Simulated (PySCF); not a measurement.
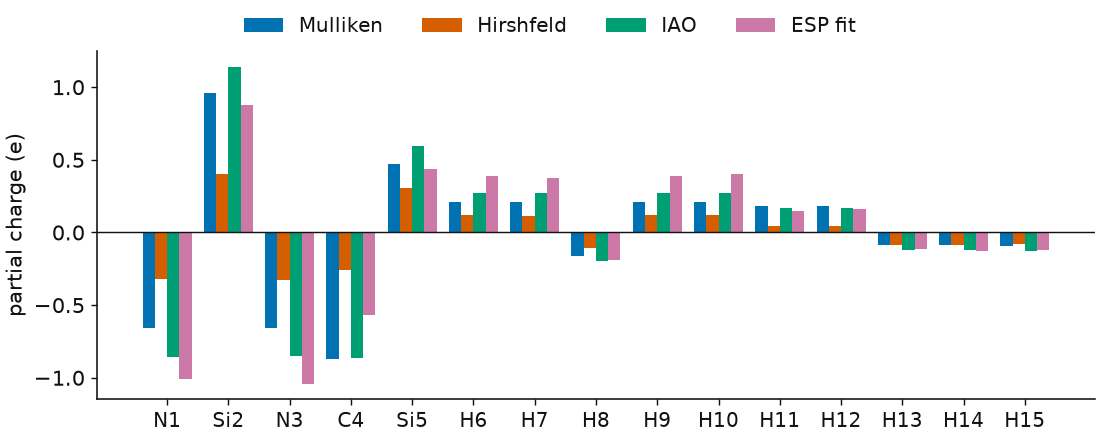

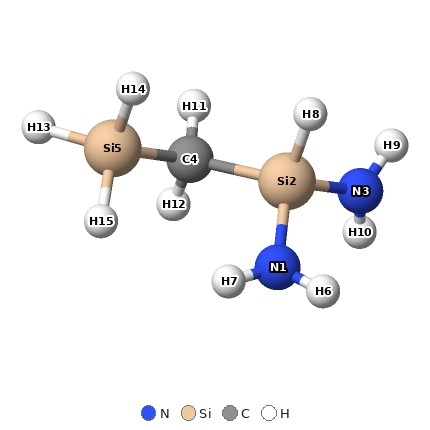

Atomic charges of CH₁₀N₂Si₂, SMILES N[SiH](N)C[SiH3] by 4 schemes, PBE0/pcSseg-1 (IEF-PCM tetrahydrofuran), PySCF 2.14.0, at a PBE0-D3(BJ)/def2-SVP geometry (no frequency check).

Which scheme gives the smallest charges overall?

Answer. Hirshfeld: mean absolute charge Hirshfeld 0.17, Mulliken 0.35, IAO 0.42, ESP fit 0.42 e.

On which atom do the schemes disagree most?

Answer. On Si2: Mulliken 0.96, Hirshfeld 0.40, IAO 1.14, ESP fit 0.88 e.

Known limits of this run: one conformer of a flexible molecule.

Timing: the PBE0/pcSseg-1 NMR shielding run behind this (15 atoms in its input) took 46 s (wall time) on one thread (processor not recorded).
